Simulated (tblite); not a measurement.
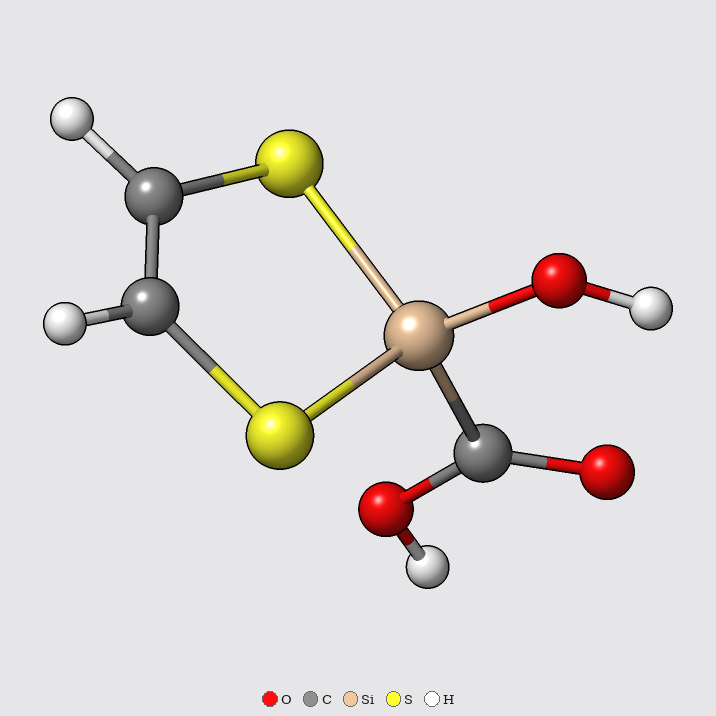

Source: calculation with tblite.

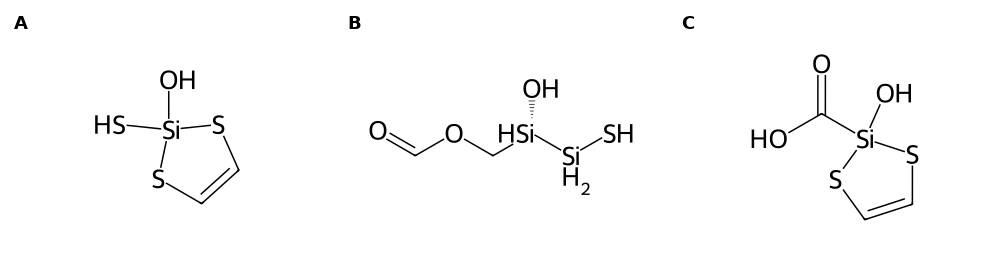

Question: The first picture shows one of the molecules drawn in the second. Which?

Answer: C, `O=C(O)[Si]1(O)SC=CS1`.

Run times: 3 timed runs behind this (inputs of 11 to 16 atoms) took 0.77 to 1.3 s of wall time each, on one thread of Arm Neoverse N1. The hosts were shared with other jobs.
